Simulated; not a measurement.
# Geometry relaxation of ZnPH$_{5}$O

- system: ZnPH$_{5}$O
- method: RKS PBE0/def2-mTZVP

The input holds or restrains some coordinates. It belongs to a series of runs on one base structure; here: pulled along the bonds that form and break, towards end B. Figures and captions count atoms from 1; the log counts them from 0 in places.

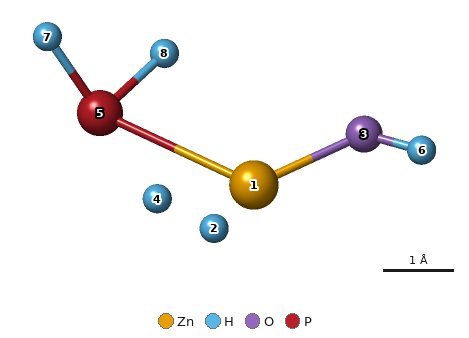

**Figure 1.** The structure as given in the input (ball-and-stick view, seen at a tilt; atoms are numbered from 1 in the order of the input). Sticks mark near contacts. Bond lengths as drawn: H–O 0.95 Å, H–P 1.39 to 1.41 Å, O–Zn 1.76 Å and P–Zn 2.67 Å.

Input file:
```yaml
crystal:
  periodic: [false, false, false]
  atoms:
    - { symbol: Zn, position_ang: [-1.1602, -0.4933, -0.1556] }
    - { symbol: H, position_ang: [0.6005, -1.2473, -0.8001] }
    - { symbol: O, position_ang: [-1.3464, -1.0025, 1.5154] }
    - { symbol: H, position_ang: [1.2389, -0.5621, -1.0737] }
    - { symbol: P, position_ang: [0.7529, 1.194, -0.9549] }
    - { symbol: H, position_ang: [-2.0411, -1.5185, 1.917] }
    - { symbol: H, position_ang: [0.7895, 2.5957, -0.8113] }
    - { symbol: H, position_ang: [1.1659, 1.0339, 0.3632] }
basis:
  gaussian: { orbitals: def2-mTZVP }
hamiltonian:
  xc: pbe0
relax:
  f_tol: 0.15
  max_steps: 25
  restrain:
    - { distance: [0, 4], at: 2.29, k: 30.0 }
    - { distance: [3, 1], at: 0.62, k: 30.0 }
    - { distance: [0, 1], at: 2.83, k: 30.0 }
    - { distance: [3, 4], at: 2.68, k: 30.0 }
output:
  orbitals: {}
```

Command:
```bash
dft run input.yaml --threads 2 --pin off --max-ram 3072MiB --backend cpu --events-out ev --progress --plain --runs-dir out
```

Output:
```
The last accepted step is kept in [file] (removed where the run ends without a failure and the disk answers)
Engine: dft, aarch64-unknown-linux-gnu
Functional definition: PBE0
  parameter a = 0.25
  parameter kappa = 0.804
  parameter beta = 0.06672455060314922
  exchange = (1 - a)*pbe_x(kappa = kappa, mu = beta*pi^2/3) + a*exact_x
  correlation = pbe_c(beta = beta)
992 factors; integrals over basis functions are off by at most 6.9e-4 eV
mean field evaluation 1: about -59814.8140 eV, gradient 6.8e1 eV
mean field evaluation 2: about -59751.1582 eV, gradient 1.8e2 eV
mean field evaluation 4: about -59821.5345 eV, gradient 2.5e1 eV
mean field evaluation 8: about -59822.5878 eV, gradient 4.3e-1 eV
mean field evaluation 16: about -59822.6764 eV, gradient 4.8e-5 eV
mean field -59822.67636559 eV, -2198.4428071690 hartree, gradient 4.8e-5 eV, S^2 0.000000; 0 other end points of the search recorded, 0 dependent functions left out
the calculation of the forces begins
reference -59822.67639772 eV, -2198.4428083499 hartree; 29, 29 occupied and 65, 65 virtual orbitals, 992 factors
relax step   1: F+E_penalty+E_count = -59822.67636559 eV  Δ(F+E_penalty+E_count) = +0.000e0 eV  max|allowed force component| = 2.102e0 eV/Å  E_restraint = 24.86003210 eV  max|allowed force component, restraints' pulls added| = 3.424e1 eV/Å  Δτ_max = 0.0000 Å  (29 SCF iters, accepted)
  distance Zn 0 - P 4 = 2.6732 Å
  distance H 3 - H 1 = 0.9757 Å
  distance Zn 0 - H 1 = 2.0209 Å
  distance H 3 - P 4 = 1.8260 Å
these checks for a lower state are left out or cut short: starts, cluster_reference, orbital_swaps, neighbouring_geometries, increment
992 factors; integrals over basis functions are off by at most 6.9e-4 eV
mean field -59823.30094429 eV, -2198.4657600129 hartree, gradient 2.2e-5 eV, S^2 0.000000; 0 other end points of the search recorded, 0 dependent functions left out
[... from here on the field's lines of each further geometry are left out, up to the last ...]
relax step   2: F+E_penalty+E_count = -59823.30094429 eV  Δ(F+E_penalty+E_count) = -6.246e-1 eV  max|allowed force component| = 1.826e0 eV/Å  E_restraint = 10.17312713 eV  max|allowed force component, restraints' pulls added| = 1.857e1 eV/Å  Δτ_max = 0.1948 Å  (31 SCF iters, accepted)
relax step   3: F+E_penalty+E_count = -59823.38665499 eV  Δ(F+E_penalty+E_count) = -8.571e-2 eV  max|allowed force component| = 3.334e0 eV/Å  E_restraint = 2.16869066 eV  max|allowed force component, restraints' pulls added| = 7.355e0 eV/Å  Δτ_max = 0.1947 Å  (32 SCF iters, accepted)
relax step   4: F+E_penalty+E_count = -59823.90056877 eV  Δ(F+E_penalty+E_count) = -5.139e-1 eV  max|allowed force component| = 1.842e0 eV/Å  E_restraint = 0.12933465 eV  max|allowed force component, restraints' pulls added| = 1.299e0 eV/Å  Δτ_max = 0.1990 Å  (32 SCF iters, accepted)
relax step   5: F+E_penalty+E_count = -59824.40663236 eV  Δ(F+E_penalty+E_count) = -5.061e-1 eV  max|allowed force component| = 1.590e0 eV/Å  E_restraint = 0.09169543 eV  max|allowed force component, restraints' pulls added| = 8.517e-1 eV/Å  Δτ_max = 0.1977 Å  (30 SCF iters, accepted)
relax step   6: F+E_penalty+E_count = -59824.63955556 eV  Δ(F+E_penalty+E_count) = -2.329e-1 eV  max|allowed force component| = 1.524e0 eV/Å  E_restraint = 0.08841025 eV  max|allowed force component, restraints' pulls added| = 6.208e-1 eV/Å  Δτ_max = 0.1951 Å  (31 SCF iters, accepted)
relax step   7: F+E_penalty+E_count = -59824.78105267 eV  Δ(F+E_penalty+E_count) = -1.415e-1 eV  max|allowed force component| = 1.439e0 eV/Å  E_restraint = 0.09028955 eV  max|allowed force component, restraints' pulls added| = 4.967e-1 eV/Å  Δτ_max = 0.2000 Å  (30 SCF iters, accepted)
relax step   8: F+E_penalty+E_count = -59824.86781260 eV  Δ(F+E_penalty+E_count) = -8.676e-2 eV  max|allowed force component| = 1.484e0 eV/Å  E_restraint = 0.09216708 eV  max|allowed force component, restraints' pulls added| = 8.270e-1 eV/Å  Δτ_max = 0.2000 Å  (31 SCF iters, accepted)
relax step   9: F+E_penalty+E_count = -59824.95739457 eV  Δ(F+E_penalty+E_count) = -8.958e-2 eV  max|allowed force component| = 9.963e-1 eV/Å  E_restraint = 0.43427228 eV  max|allowed force component, restraints' pulls added| = 4.642e0 eV/Å  Δτ_max = 0.1932 Å  (30 SCF iters, rejected (line search))
relax step  10: F+E_penalty+E_count = -59824.91525870 eV  Δ(F+E_penalty+E_count) = -4.745e-2 eV  max|allowed force component| = 1.590e0 eV/Å  E_restraint = 0.09020333 eV  max|allowed force component, restraints' pulls added| = 4.215e-1 eV/Å  Δτ_max = 0.0961 Å  (31 SCF iters, accepted)
relax step  11: F+E_penalty+E_count = -59824.94384263 eV  Δ(F+E_penalty+E_count) = -2.858e-2 eV  max|allowed force component| = 1.691e0 eV/Å  E_restraint = 0.08999582 eV  max|allowed force component, restraints' pulls added| = 2.133e-1 eV/Å  Δτ_max = 0.0997 Å  (30 SCF iters, accepted)
relax step  12: F+E_penalty+E_count = -59824.95800130 eV  Δ(F+E_penalty+E_count) = -1.416e-2 eV  max|allowed force component| = 1.802e0 eV/Å  E_restraint = 0.08612317 eV  max|allowed force component, restraints' pulls added| = 2.330e-1 eV/Å  Δτ_max = 0.1500 Å  (31 SCF iters, accepted)
the calculation of the forces begins
reference -59824.95972560 eV, -2198.5267191018 hartree; 29, 29 occupied and 65, 65 virtual orbitals, 992 factors
relax step  13: F+E_penalty+E_count = -59824.95969251 eV  Δ(F+E_penalty+E_count) = -1.691e-3 eV  max|allowed force component| = 1.861e0 eV/Å  E_restraint = 0.08275525 eV  max|allowed force component, restraints' pulls added| = 1.221e-1 eV/Å  Δτ_max = 0.1180 Å  (31 SCF iters, accepted)
```

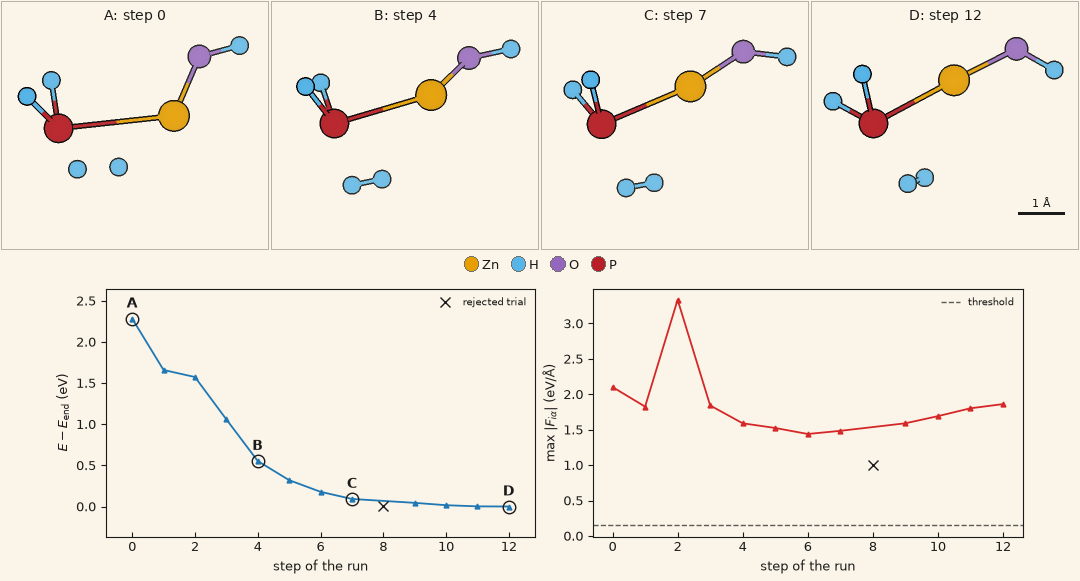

**Figure 2.** Frames of the restrained relaxation (ball-and-stick view, seen at a tilt) above the curves, on which the letters mark them (the first geometry is step 0 here and step 1 in the log).

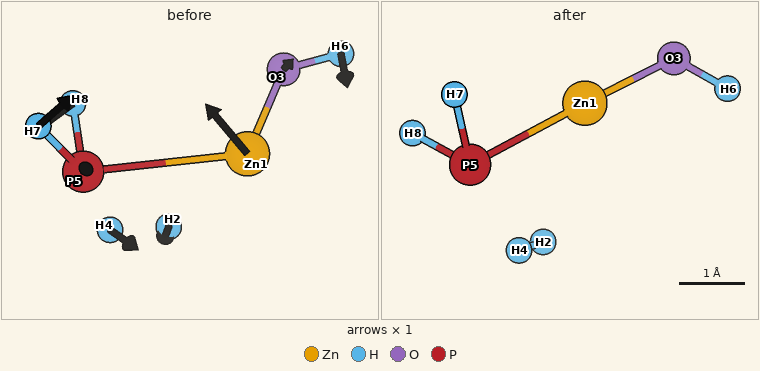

**Figure 3.** Before (left) and after (right) the restrained relaxation, at one scale (ball-and-stick view, seen at a tilt). The black arrows give the displacements, at true length. After 12 geometry steps the energy has fallen by 2.283 eV. The largest force component goes from 2.1 to 1.9 eV/Å. The line search rejected the trial step at point 8 (counted from 0) and went back. The largest move after the best rigid fit is that of Zn1, 1.03 Å. Largest moves by element: Zn 1.03 Å, H 0.80 Å, P 0.31 Å, O 0.25 Å. Among the contacts that change: Zn1–P5 2.673 → 2.284 Å, H2–H4 0.976 → 0.694 Å, P5–H8 1.391 → 1.428 Å, Zn1–O3 1.757 → 1.785 Å. New bonds form: H2–H4 (0.98 → 0.69 Å). Among the angles that change: O3–Zn1–P5 122.9° → 177.4°, Zn1–P5–H7 128.0° → 95.8°, Zn1–O3–H6 129.4° → 116.3°. (Atoms are counted from 1 in the order of the input.)

```
  distance Zn 0 - P 4 = 2.2838 Å
  distance H 3 - H 1 = 0.6937 Å
  distance Zn 0 - H 1 = 2.8334 Å
  distance H 3 - P 4 = 2.6863 Å
992 factors; integrals over basis functions are off by at most 6.3e-4 eV
mean field -59824.95969251 eV, -2198.5267178858 hartree, gradient 1.3e-5 eV, S^2 0.000000; 1 other end points of the search recorded, 0 dependent functions left out
the calculation of the forces begins
reference -59824.95972560 eV, -2198.5267191018 hartree; 29, 29 occupied and 65, 65 virtual orbitals, 992 factors
Total energy: -59824.95972560 eV, -2198.5267191018 hartree
Atom 0 at    -0.678478     0.109250     0.501264 Å, force    -0.010517     0.140624    -0.198590 eV/Å
Atom 1 at     1.059217    -1.770414    -0.713439 Å, force    -0.145887    -1.861159     1.247540 eV/Å
Atom 2 at    -1.545579    -0.960051     1.638220 Å, force     0.017279     0.000562     0.112615 eV/Å
Atom 3 at     1.125879    -1.209956    -1.116698 Å, force     0.250068     1.620270    -1.299406 eV/Å
Atom 4 at     0.493797     1.397161    -0.976165 Å, force    -0.150454     0.053162     0.234926 eV/Å
Atom 5 at    -2.224968    -1.524888     1.258998 Å, force    -0.000989     0.011352    -0.046799 eV/Å
Atom 6 at     0.098733     2.649774    -0.418866 Å, force     0.020574     0.004141    -0.016671 eV/Å
Atom 7 at     1.671399     1.309024    -0.173313 Å, force     0.019928     0.031047    -0.033614 eV/Å
Dipole moment:    -0.043881     0.033027    -0.113215 e Å
```

Trajectory as extended XYZ (Å, eV, eV/Å), 13 frames, from step=1 to step=13:
```
8
Properties=species:S:1:pos:R:3:forces:R:3 step=1 energy=-59822.67637
Zn   -1.1602   -0.4933   -0.1556    1.4306   1.5185  -0.8147
H     0.6005   -1.2473   -0.8001    1.6500   0.9614  -0.6106
O    -1.3464   -1.0025    1.5154   -0.1293  -0.2383   0.8376
H     1.2389   -0.5621   -1.0737   -1.2820  -2.1021   0.3727
P     0.7529    1.1940   -0.9549   -1.4344  -0.3824  -0.4497
H    -2.0411   -1.5185    1.9170   -0.3187  -0.1835  -0.0367
H     0.7895    2.5957   -0.8113   -0.0556   0.6864  -0.0679
H     1.1659    1.0339    0.3632    0.1394  -0.2600   0.7693
8
Properties=species:S:1:pos:R:3:forces:R:3 step=2 energy=-59823.30094
Zn   -1.2198   -0.3596   -0.1334    1.0369   1.6634  -0.1664
H     0.7718   -1.2840   -0.8639   -0.2069  -0.9353   0.2156
O    -1.3471   -1.0030    1.5179    0.0344  -0.2103   0.3206
H     1.2558   -0.7562   -1.0753    0.3535  -0.0175  -0.2506
P     0.6302    1.2687   -0.9190   -0.2619  -1.8258  -0.6923
H    -2.0442   -1.5201    1.9160   -0.3027  -0.1819  -0.0935
H     0.7883    2.6208   -0.8090   -0.7366   1.6276   0.4099
H     1.1650    1.0333    0.3667    0.0834  -0.1203   0.2565
8
Properties=species:S:1:pos:R:3:forces:R:3 step=3 energy=-59823.38666
Zn   -1.2660   -0.1784   -0.0995    0.7230   1.2456   0.7563
H     0.8987   -1.3853   -0.9077   -2.7705  -3.3345   1.2960
O    -1.3439   -1.0056    1.5114    0.0190  -0.0254  -0.3088
H     1.3359   -0.9324   -1.0969    2.8321   2.7666  -1.2919
P     0.5016    1.3309   -0.8840    0.4294  -2.4803  -0.4189
H    -2.0484   -1.5212    1.9084   -0.1845  -0.0396  -0.2531
H     0.7581    2.6587   -0.7929   -0.8626   1.8503   0.5203
H     1.1640    1.0332    0.3612   -0.1859   0.0173  -0.3000
8
Properties=species:S:1:pos:R:3:forces:R:3 step=4 energy=-59823.90057
Zn   -1.2505    0.0071   -0.0291    0.2748   0.4254   1.3220
H     0.9504   -1.5061   -0.9229   -1.6935  -1.8421   0.8037
O    -1.3379   -1.0097    1.4979   -0.0128   0.2222  -0.6276
H     1.4360   -1.0663   -1.1311    1.7357   1.4855  -0.7926
P     0.4419    1.3509   -0.8768    0.8975  -1.5188  -0.4277
H    -2.0620   -1.5167    1.8766   -0.1076   0.1035  -0.3489
H     0.6699    2.7075   -0.7584   -0.9001   1.0605   0.4667
H     1.1522    1.0332    0.3437   -0.1940   0.0640  -0.3955
8
Properties=species:S:1:pos:R:3:forces:R:3 step=5 energy=-59824.40663
Zn   -1.1577    0.1203    0.0674    0.2082  -0.0389   0.9636
H     0.9346   -1.5462   -0.9011   -1.5308  -1.3330   0.7785
O    -1.3290   -1.0214    1.4878   -0.0616   0.2649  -0.4778
H     1.4625   -1.1656   -1.1453    1.5903   1.0408  -0.7666
P     0.5269    1.3299   -0.9371    0.2488   0.1529  -0.2359
H    -2.0977   -1.5017    1.8135   -0.0204   0.2127  -0.3394
H     0.4880    2.7497   -0.6936   -0.5784  -0.3918   0.2176
H     1.1724    1.0349    0.3084    0.1438   0.0925  -0.1400
8
Properties=species:S:1:pos:R:3:forces:R:3 step=6 energy=-59824.63956
Zn   -1.0536    0.1795    0.1527    0.1999  -0.2865   0.5619
H     0.9379   -1.5766   -0.8553   -1.4381  -1.2413   0.9702
O    -1.3332   -1.0312    1.4807   -0.1400   0.1953  -0.2736
H     1.4407   -1.2138   -1.1701    1.5242   0.9659  -0.9677
P     0.5855    1.3272   -0.9776   -0.3631   0.6162   0.1396
H    -2.1533   -1.4691    1.7384    0.0943   0.2764  -0.3039
H     0.3092    2.7140   -0.6241   -0.0884  -0.6208  -0.0351
H     1.2667    1.0700    0.2554    0.2112   0.0950  -0.0916
8
Properties=species:S:1:pos:R:3:forces:R:3 step=7 energy=-59824.78105
Zn   -0.9336    0.0960    0.2381   -0.0086  -0.1891   0.4843
H     1.0218   -1.5848   -0.9458   -1.3228  -1.2689   0.8723
O    -1.4330   -1.0267    1.5691   -0.1542   0.1025  -0.2197
H     1.5150   -1.1951   -1.2470    1.4394   0.9816  -0.8881
P     0.5864    1.3098   -0.9735   -0.3883   0.4783   0.2474
H    -2.3236   -1.3641    1.7371    0.2702   0.2735  -0.3033
H     0.1714    2.6442   -0.5757    0.0692  -0.4967  -0.0405
H     1.3957    1.1206    0.1976    0.0950   0.1188  -0.1525
8
Properties=species:S:1:pos:R:3:forces:R:3 step=8 energy=-59824.86781
Zn   -0.8568    0.1124    0.3194    0.0604  -0.0644   0.2461
H     0.9793   -1.6801   -0.8934   -1.0949  -1.4839   0.8303
O    -1.4415   -0.9917    1.6160   -0.7734  -0.3168  -0.1720
H     1.3952   -1.2002   -1.1820    1.2048   1.2261  -0.8548
P     0.5745    1.3505   -0.9690   -0.2675   0.0934   0.1080
H    -2.2993   -1.4630    1.5650    0.8270   0.5636  -0.1265
H     0.1441    2.6550   -0.5687    0.0033  -0.1131   0.0615
H     1.5044    1.2170    0.1127    0.0402   0.0949  -0.0927
8
Properties=species:S:1:pos:R:3:forces:R:3 step=9 energy=-59824.95739 accepted=F
Zn   -0.7452    0.0767    0.4198   -0.0547  -0.0533   0.1267
H     1.0973   -1.7360   -0.7510    0.3514   0.7586  -0.9760
O    -1.5080   -1.0050    1.6453    0.4593   0.3426  -0.0990
H     1.2637   -1.2126   -1.3183   -0.2460  -0.9963   0.9432
P     0.5597    1.3607   -0.9636   -0.0342  -0.0049   0.4755
H    -2.3487   -1.4127    1.4468   -0.2866  -0.0859  -0.1776
H     0.0649    2.6205   -0.5047    0.0510  -0.0266   0.0042
H     1.6162    1.3083    0.0257   -0.2403   0.0658  -0.2969
8
Properties=species:S:1:pos:R:3:forces:R:3 step=10 energy=-59824.91526
Zn   -0.8029    0.0956    0.3669    0.0806   0.0469   0.0797
H     0.9919   -1.7159   -0.8727   -0.9664  -1.5905   0.8808
O    -1.4567   -1.0059    1.6188   -0.4039  -0.1701  -0.0602
H     1.3564   -1.2053   -1.1763    1.0777   1.3356  -0.9120
P     0.5608    1.3535   -0.9702   -0.1994   0.1500   0.2058
H    -2.3180   -1.4387    1.5083    0.4215   0.2937  -0.0803
H     0.1129    2.6390   -0.5332   -0.0276  -0.0702  -0.0079
H     1.5555    1.2777    0.0585    0.0175   0.0046  -0.1059
8
Properties=species:S:1:pos:R:3:forces:R:3 step=11 energy=-59824.94384
Zn   -0.7522    0.0862    0.4118    0.0417   0.0690   0.0154
H     1.0062   -1.7494   -0.8402   -0.7804  -1.6913   0.9015
O    -1.4724   -1.0218    1.6191   -0.1710  -0.0653  -0.0234
H     1.3042   -1.2020   -1.1520    0.8887   1.4431  -0.9389
P     0.5431    1.3685   -0.9676   -0.1682   0.1137   0.1936
H    -2.3288   -1.4329    1.4463    0.2133   0.1685  -0.0694
H     0.0876    2.6400   -0.5012    0.0039  -0.0525   0.0022
H     1.6124    1.3112   -0.0162   -0.0280   0.0148  -0.0809
8
Properties=species:S:1:pos:R:3:forces:R:3 step=12 energy=-59824.95800
Zn   -0.7090    0.0744    0.4665    0.1132   0.2390  -0.0251
H     1.0333   -1.7689   -0.7966   -0.5392  -1.8024   1.0765
O    -1.5303   -0.9523    1.6783   -0.2330  -0.1476  -0.1805
H     1.2374   -1.2096   -1.1553    0.6477   1.5563  -1.1232
P     0.5141    1.3700   -0.9603   -0.1384   0.0663   0.1229
H    -2.2660   -1.4635    1.3135    0.1633   0.0919   0.1492
H     0.0717    2.6274   -0.4534   -0.0066  -0.0039   0.0095
H     1.6486    1.3224   -0.0927   -0.0070   0.0002  -0.0294
8
Properties=species:S:1:pos:R:3:forces:R:3 step=13 energy=-59824.95969
Zn   -0.6785    0.1092    0.5013   -0.0105   0.1406  -0.1986
H     1.0592   -1.7704   -0.7134   -0.1459  -1.8612   1.2475
O    -1.5456   -0.9601    1.6382    0.0173   0.0006   0.1126
H     1.1259   -1.2100   -1.1167    0.2501   1.6203  -1.2994
P     0.4938    1.3972   -0.9762   -0.1505   0.0532   0.2349
H    -2.2250   -1.5249    1.2590   -0.0010   0.0114  -0.0468
H     0.0987    2.6498   -0.4189    0.0206   0.0041  -0.0167
H     1.6714    1.3090   -0.1733    0.0199   0.0310  -0.0336
```

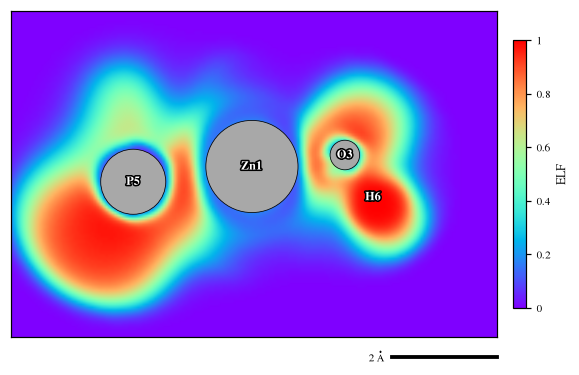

**Figure 4.** ELF on the plane of atoms Zn1, O3 and H6. Grey discs, where drawn, cover atomic cores. Atoms in the plane: Zn, O, P and H. Zn–O (1.79 Å): the ELF peaks at about 0.85 in the valence shell of O, 0.6 Å from its nucleus, and is about 0.20 at the midpoint. Zn–P (2.28 Å): the ELF peaks at about 0.90 in the valence shell of P, 1.0 Å from its nucleus, and is about 0.75 at the midpoint. O–H (0.96 Å): the ELF climbs to about 1 towards the hydrogen, as it does in any bond to H (a covalent bond by its length).

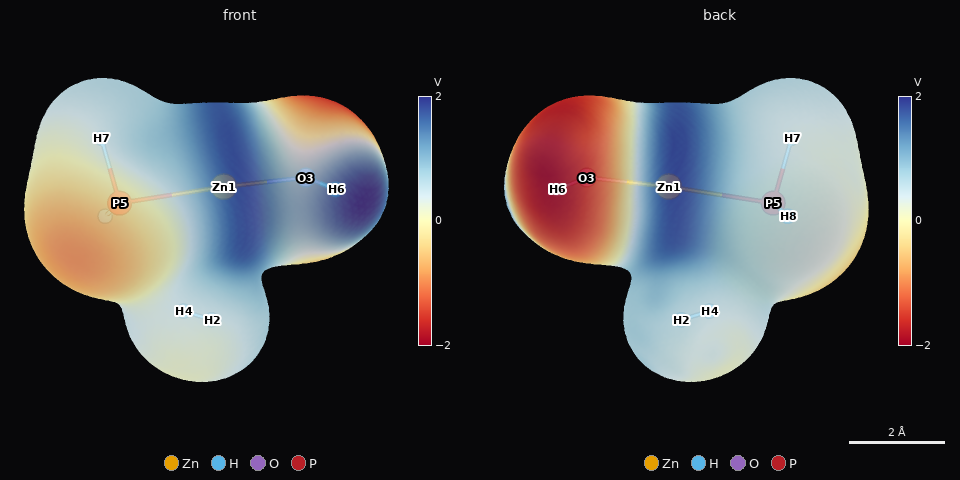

**Figure 5.** The electrostatic potential painted on the density surface at 0.002 e/bohr³, seen face on and from behind; the colour scale runs from red (negative) to blue (positive).

Key numbers:

| quantity | value |
| --- | --- |
| outcome | converged under the restraints of the input |
| total energy | −59824.9597 eV |
| mean-field energy | −59824.9597 eV |
| largest force (length of the vector) at the end, held atoms and coordinates included | 2.245 eV/Å |
| hardware | 2 threads of Arm Neoverse V2, 24 GiB of memory available, shared host |
| wall time | 28 s (CPU time 53 s) |
| peak memory | 0.2 GiB |
